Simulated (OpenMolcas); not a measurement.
**ZrO2 (zirconia): a chain of runs**

Aim: a single-point energy (UHF/def2-TZVP), then the energy (CASSCF(6,5)/def2-TZVP), then a single-point energy (CASPT2(6,5)/def2-TZVP), then a single-point energy, then a single-point energy (SC-NEVPT2(6,5)/def2-TZVP) of ZrO2 (zirconia). 

The results are computed with OpenMolcas 26.06.

### 1 The system as given

ZrO2 has 3 atoms, charge 0, and is taken as a singlet. SMILES: `[O]=[Zr]=[O]`. One bond was lengthened or shortened from a relaxed shape.

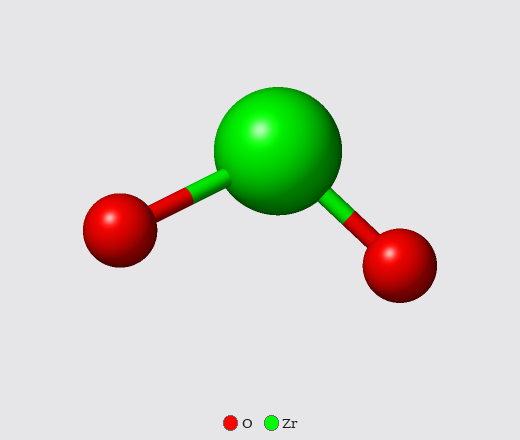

The structure, seen from a chosen angle (oxygen red, zirconium green).

### 2 A single-point energy at UHF/def2-TZVP (core potential) (run 1)

File step1.input:

```
* O2Zr Hartree-Fock

&GATEWAY
  BasLib=$CurrDir
  Coord
  3
  bohr
  O      1.32357174     2.85850178     0.74434611
  Zr     0.65856955    -0.91028107     0.66480565
  O     -1.89539530    -1.45660090    -1.39858630
  Basis=def2-TZVP
  Group=NoSym

&SEWARD

&SCF
  UHF
  Scramble=0.25
  PrOrbitals=1 1
```

The basis set def2-TZVP is read from a file made from the Basis Set Exchange's data (not shown).

Command:

```
$ export MOLCAS_MEM=1860
$ pymolcas step1.input > step1.log
```

Standard output:

```text
--- Start Module: gateway ---
[...]
--- Stop Module: gateway /rc=_RC_ALL_IS_WELL_ ---
--- Start Module: seward ---
[...]
      Basis functions          102
--- Stop Module: seward /rc=_RC_ALL_IS_WELL_ ---
[...]
--- Start Module: scf ---
[...]
       Convergence after  34 Iterations
[...]
::    Total SCF energy                               -196.2795719875
[...]
      Total spin, S                                     0.0000000120
[...]
      Total electronic charge=   28.000000
      Total            charge=   -0.000000
[...]
      Dipole Moment (debye):
      Origin of the operator (angstrom)=    0.2173   -0.2579    0.2140
                   X=  3.9836E+00               Y= -8.7888E+00               Z=  4.4353E+00           Total=  1.0620E+01
      Quadrupole Moment (debye*angstrom):
[...]
--- Stop Module: scf /rc=_RC_ALL_IS_WELL_ ---
[...]
```

Wall time 20 s (1 thread of Arm Neoverse V1, shared host); peak memory 0.57 GiB.

### 3 A single-point energy at CASSCF(6,5)/def2-TZVP (core potential) (run 2)

File step2.input:

```
>>> EXPORT MOLCAS_PRINT=2

&GATEWAY
  BasLib = $CurrDir
  Coord
  3
  bohr
  O      1.32357174     2.85850178     0.74434611
  Zr     0.65856955    -0.91028107     0.66480565
  O     -1.89539530    -1.45660090    -1.39858630
  Basis = def2-TZVP
  Group = NoSym

&SEWARD

&RASSCF
  FileOrb = $CurrDir/step1.UnaOrb
  Spin = 1
  Nactel = 6 0 0
  Inactive = 11
  Ras2 = 5
  OrbListing = Few
  OrbAppear = Compact
```

The basis set def2-TZVP is read from a file made from the Basis Set Exchange's data (not shown).

Command:

```
$ export MOLCAS_MEM=1860
$ pymolcas step2.input > step2.log
```

Standard output:

```text
--- Start Module: gateway ---
[...]
--- Stop Module: gateway /rc=_RC_ALL_IS_WELL_ ---
--- Start Module: seward ---
[...]
      Basis functions          102
--- Stop Module: seward /rc=_RC_ALL_IS_WELL_ ---
[...]
--- Start Module: rasscf ---
[...]
      Number of active orbitals                  5
[...]
      Spin quantum number                      0.0
[...]
      Active orbitals                            5
[...]
      Number of CSFs                            50
[...]
      Number of root(s) required                 1
[...]
      Convergence after 39 iterations
[...]
      printout of CI-coefficients larger than  0.05 for root  1
      energy=    -196.371463
      conf/sym  11111     Coeff  Weight
             1  22200  -0.95909 0.91986
             3  22020   0.12299 0.01513
            18  u2dud  -0.12444 0.01548
            19  u2udd  -0.12904 0.01665
            38  02202   0.16666 0.02777
      Natural orbitals and occupation numbers for root  1
      sym 1:   1.905763   1.998341   1.931047   0.069480   0.095369
      ************************************************************************************************************************
      *                                                    Final results                                                     *
[...]
::    RASSCF root number  1 Total energy:   -196.37146348
[...]
      Total electronic charge=   28.000000
      Total            charge=   -0.000000
[...]
      Dipole Moment (debye):
      Origin of the operator (angstrom)=    0.2173   -0.2579    0.2140
                   X=  4.6027E+00               Y= -6.6859E+00               Z=  4.6868E+00           Total=  9.3729E+00
      Quadrupole Moment (debye*angstrom):
[...]
--- Stop Module: rasscf /rc=_RC_ALL_IS_WELL_ ---
[...]
```

It took 28 s on 1 thread of Arm Neoverse V1, shared host; peak memory 0.57 GiB.

### 4 A single-point energy at CASPT2(6,5)/def2-TZVP (core potential) (run 3)

File step3.inp:

```
&GATEWAY
BasLib = $CurrDir
Coord
3
bohr
O      1.32357174     2.85850178     0.74434611
Zr     0.65856955    -0.91028107     0.66480565
O     -1.89539530    -1.45660090    -1.39858630
Basis = def2-TZVP
Group = NoSym
&SEWARD
&RASSCF
FileOrb = $CurrDir/step2.RasOrb
Spin = 1
Nactel = 6 0 0
Inactive = 11
Ras2 = 5
OrbListing = Few
OrbAppear = Compact
&CASPT2
IPEA = 0.25
Imaginary = 0.1
Frozen = 2
```

The basis set def2-TZVP is read from a file made from the Basis Set Exchange's data (not shown).

Command:

```
$ export MOLCAS_MEM=1860
$ pymolcas step3.inp > step3.log
```

Standard output:

```text
--- Start Module: gateway ---
[...]
--- Stop Module: gateway /rc=_RC_ALL_IS_WELL_ ---
[...]
      Basis functions          102
[...]
--- Start Module: rasscf ---
[...]
      Number of active orbitals                  5
[...]
      Spin quantum number                      0.0
[...]
      Active orbitals                            5
[...]
      Number of CSFs                            50
[...]
      Number of root(s) required                 1
[...]
      Convergence after  4 iterations
[...]
      printout of CI-coefficients larger than  0.05 for root  1
      energy=    -196.371463
      conf/sym  11111     Coeff  Weight
             1  22200  -0.95909 0.91986
             3  22020   0.12299 0.01513
            18  u2dud  -0.12444 0.01549
            19  u2udd  -0.12904 0.01665
            38  02202   0.16665 0.02777
      Natural orbitals and occupation numbers for root  1
      sym 1:   1.905765   1.998341   1.931047   0.069480   0.095367
      ************************************************************************************************************************
      *                                                    Final results                                                     *
[...]
::    RASSCF root number  1 Total energy:   -196.37146348
[...]
      Total electronic charge=   28.000000
      Total            charge=   -0.000000
[...]
      Dipole Moment (debye):
      Origin of the operator (angstrom)=    0.2173   -0.2579    0.2140
                   X=  4.6027E+00               Y= -6.6859E+00               Z=  4.6868E+00           Total=  9.3729E+00
      Quadrupole Moment (debye*angstrom):
[...]
--- Stop Module: rasscf /rc=_RC_ALL_IS_WELL_ ---
[...]
      E2 (Variational):          -0.7257243231
      Total energy:            -197.0971877995
[...]
      Reference weight:           0.81543
[...]
::    CASPT2 Root  1     Total energy:   -197.09718780
[...]
```

It took 11 s on 1 thread of Arm Neoverse V1, shared host; peak memory 0.57 GiB.

### 5 A single-point energy at CASPT2[IPEA 0](6,5)/def2-TZVP (core potential) (run 4)

File step4.inp:

```
>>> EXPORT MOLCAS_PRINT=2

&GATEWAY
 BasLib=$CurrDir
 Coord
 3
 bohr
 O      1.32357174     2.85850178     0.74434611
 Zr     0.65856955    -0.91028107     0.66480565
 O     -1.89539530    -1.45660090    -1.39858630
 Basis=def2-TZVP
 Group=NoSym

&SEWARD

&RASSCF
 FileOrb=$CurrDir/step2.RasOrb
 Spin=1
 Nactel=6 0 0
 Inactive=11
 Ras2=5
 OrbListing=Few
 OrbAppear=Compact

&CASPT2
 IPEA=0
 Imaginary=0.1
 Frozen=2
```

The basis set def2-TZVP is read from a file made from the Basis Set Exchange's data (not shown).

Command:

```
$ export MOLCAS_MEM=1860
$ pymolcas step4.inp > step4.log
```

Standard output:

```text
--- Start Module: gateway ---
[...]
--- Stop Module: gateway /rc=_RC_ALL_IS_WELL_ ---
[...]
      Basis functions          102
[...]
--- Start Module: rasscf ---
[...]
      Number of active orbitals                  5
[...]
      Spin quantum number                      0.0
[...]
      Active orbitals                            5
[...]
      Number of CSFs                            50
[...]
      Number of root(s) required                 1
[...]
      Convergence after  4 iterations
[...]
      printout of CI-coefficients larger than  0.05 for root  1
      energy=    -196.371463
      conf/sym  11111     Coeff  Weight
             1  22200  -0.95909 0.91986
             3  22020   0.12299 0.01513
            18  u2dud  -0.12444 0.01549
            19  u2udd  -0.12904 0.01665
            38  02202   0.16665 0.02777
      Natural orbitals and occupation numbers for root  1
      sym 1:   1.905765   1.998341   1.931047   0.069480   0.095367
      ************************************************************************************************************************
      *                                                    Final results                                                     *
[...]
::    RASSCF root number  1 Total energy:   -196.37146348
[...]
      Total electronic charge=   28.000000
      Total            charge=   -0.000000
[...]
      Dipole Moment (debye):
      Origin of the operator (angstrom)=    0.2173   -0.2579    0.2140
                   X=  4.6027E+00               Y= -6.6859E+00               Z=  4.6868E+00           Total=  9.3729E+00
      Quadrupole Moment (debye*angstrom):
[...]
--- Stop Module: rasscf /rc=_RC_ALL_IS_WELL_ ---
[...]
      E2 (Variational):          -0.7287042466
      Total energy:            -197.1001677230
[...]
      Reference weight:           0.81341
[...]
::    CASPT2 Root  1     Total energy:   -197.10016772
[...]
```

It took 12 s on 1 thread of Arm Neoverse V1, shared host; peak memory 0.57 GiB.

### 6 A single-point energy at SC-NEVPT2(6,5)/def2-TZVP (core potential) (run 5)

File step5.input:

```
&GATEWAY
 BasLib
 $CurrDir
 Coord
 3
 bohr
 O      1.32357174     2.85850178     0.74434611
 Zr     0.65856955    -0.91028107     0.66480565
 O     -1.89539530    -1.45660090    -1.39858630
 Basis
 def2-TZVP
 Group
 NoSym

&SEWARD

&RASSCF
 FileOrb
 $CurrDir/step2.RasOrb
 Spin
 1
 Nactel
 6 0 0
 Inactive
 11
 Ras2
 5
 OrbListing
 Few
 OrbAppear
 Compact

&CASPT2
 SC-NEVPT2
 Frozen
 2
```

The basis set def2-TZVP is read from a file made from the Basis Set Exchange's data (not shown).

Command:

```
$ export MOLCAS_MEM=1860
$ pymolcas step5.input > step5.log
```

Standard output:

```text
--- Start Module: gateway ---
[...]
--- Stop Module: gateway /rc=_RC_ALL_IS_WELL_ ---
[...]
      Basis functions          102
[...]
--- Start Module: rasscf ---
[...]
      Number of active orbitals                  5
[...]
      Spin quantum number                      0.0
[...]
      Active orbitals                            5
[...]
      Number of CSFs                            50
[...]
      Number of root(s) required                 1
[...]
      Convergence after  4 iterations
[...]
      printout of CI-coefficients larger than  0.05 for root  1
      energy=    -196.371463
      conf/sym  11111     Coeff  Weight
             1  22200  -0.95909 0.91986
             3  22020   0.12299 0.01513
            18  u2dud  -0.12444 0.01549
            19  u2udd  -0.12904 0.01665
            38  02202   0.16665 0.02777
      Natural orbitals and occupation numbers for root  1
      sym 1:   1.905765   1.998341   1.931047   0.069480   0.095367
      ************************************************************************************************************************
      *                                                    Final results                                                     *
[...]
::    RASSCF root number  1 Total energy:   -196.37146348
[...]
      Total electronic charge=   28.000000
      Total            charge=   -0.000000
[...]
      Dipole Moment (debye):
      Origin of the operator (angstrom)=    0.2173   -0.2579    0.2140
                   X=  4.6027E+00               Y= -6.6859E+00               Z=  4.6868E+00           Total=  9.3729E+00
      Quadrupole Moment (debye*angstrom):
[...]
      E2 (Variational):          -0.7250766664
[...]
      E2 (Variational):          -0.7227822838
      Total energy:            -197.0942457602
[...]
      Reference weight:           0.81679
[...]
::    SC-NEVPT2 Root  1     Total energy:   -197.09424576
[...]
```

Wall time 10 s (1 thread of Arm Neoverse V1, shared host); peak memory 0.57 GiB.

### 7 Summary of results

| quantity | value |
| --- | --- |
| run 1, UHF/def2-TZVP: total energy | -196.27957 Eh |
| run 1, UHF/def2-TZVP: dipole moment | 10.62 D |
| run 1, UHF/def2-TZVP: HOMO energy | -9.57 eV |
| run 1, UHF/def2-TZVP: LUMO energy | -1.58 eV |
| run 1, UHF/def2-TZVP: HOMO–LUMO gap | 7.99 eV |
| run 2, CASSCF(6,5)/def2-TZVP: total energy | -196.37146 Eh |
| run 2, CASSCF(6,5)/def2-TZVP: dipole moment (CASSCF density) | 9.37 D |
| run 3, CASPT2(6,5)/def2-TZVP: total energy | -197.09719 Eh |
| run 3, CASPT2(6,5)/def2-TZVP: dipole moment (CASSCF density) | 9.37 D |
| run 4, CASPT2[IPEA 0](6,5)/def2-TZVP: total energy | -197.10017 Eh |
| run 4, CASPT2[IPEA 0](6,5)/def2-TZVP: dipole moment (CASSCF density) | 9.37 D |
| run 5, SC-NEVPT2(6,5)/def2-TZVP: total energy | -197.09425 Eh |
| run 5, SC-NEVPT2(6,5)/def2-TZVP: dipole moment (CASSCF density) | 9.37 D |

In words: Mulliken charges (run 3, CASPT2(6,5)/def2-TZVP) of the CASSCF density run from -0.78 on O3 to +1.45 on Zr2; they depend strongly on the basis.
